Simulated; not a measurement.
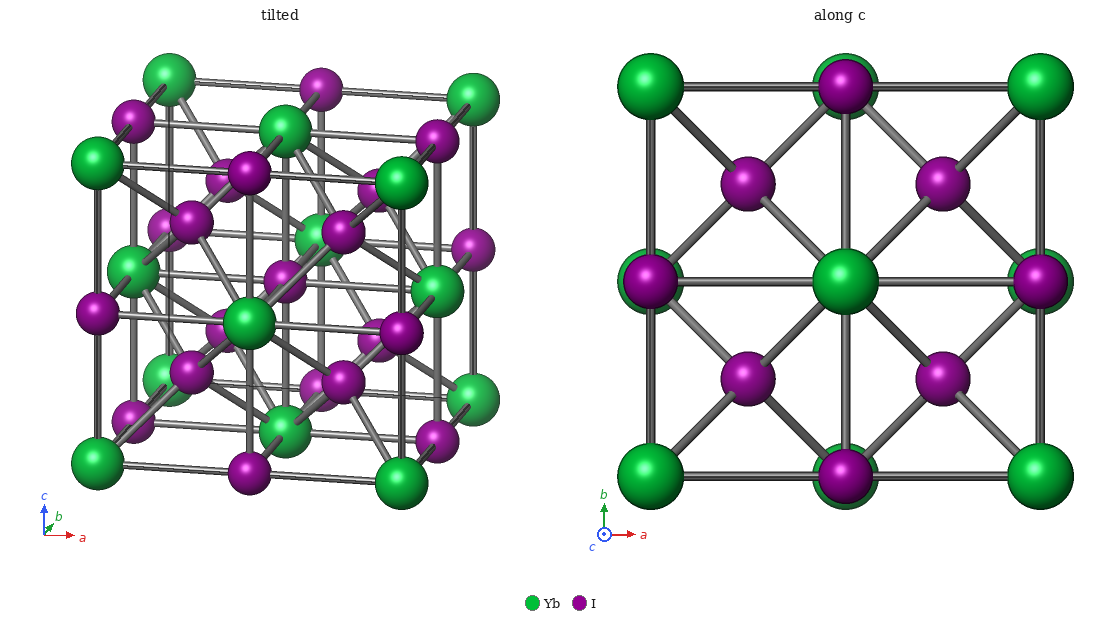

A ball-and-stick rendering, viewed slightly off an axis and along the c axis. The parallelepiped is the conventional unit cell.

YbI₃, D0₃ (BiF₃ or Fe₃Al type), space group Fm-3m (No. 225), a = 8.204 Å, b = 8.204 Å, c = 8.204 Å, α = 90.00°, β = 90.00°, γ = 90.00°. The initial geometry was a structure type filled with these elements by a generator (whether the compound takes this form wasn't checked). The cell was then set to another volume. A calculation with the program used it as input.

This one geometry was computed with an electronic-structure code (DFT, plane waves, PAW) at four levels of theory: PBE, PBEsol, r2SCAN and LDA.

> Which level gives the highest pressure at this volume, and what does that say about its equilibrium volume?

Highest: PBE (0.0 GPa) and r2SCAN (0.0 GPa), which points to the largest equilibrium volume. Lowest, with the smallest volume: LDA (-3.5 GPa). Levels within 0.5 GPa of each other can't be told apart.

> How does the band gap change with the level of theory?

All levels give a metal.

> Collect the results in a table.

| level | cutoff (eV) | k-mesh of the run's cell | gap (eV) | pressure (GPa) | absolute moment (μB/atom) |
| --- | --- | --- | --- | --- | --- |
| PBE | 420 | 8×8×8 | metal | 0.0 | 0.00 |
| PBEsol | 420 | 8×8×8 | metal | -2.3 | 0.00 |
| r2SCAN | 500 | 8×8×8 | metal | 0.0 | 0.24 |
| LDA | 420 | 8×8×8 | metal | -3.5 | 0.00 |

Gaps are taken on the k-mesh, the band path or extra points of each run.

Wall times with 4 atoms in the input: PBEsol single point, 13 s; LDA single point, 15 s; PBE single point, 21 s; r2SCAN single point, 56 s. They ran on 2 threads of Arm Neoverse V2. Launch command: `dft run input.yaml --threads 2 --pin off --max-ram 2662MiB --backend cpu --events-out ev --progress --plain --runs-dir out`. The times give a sense of scale, and aren't a controlled comparison. The hosts were shared, so the times are rough. The program was a development build.
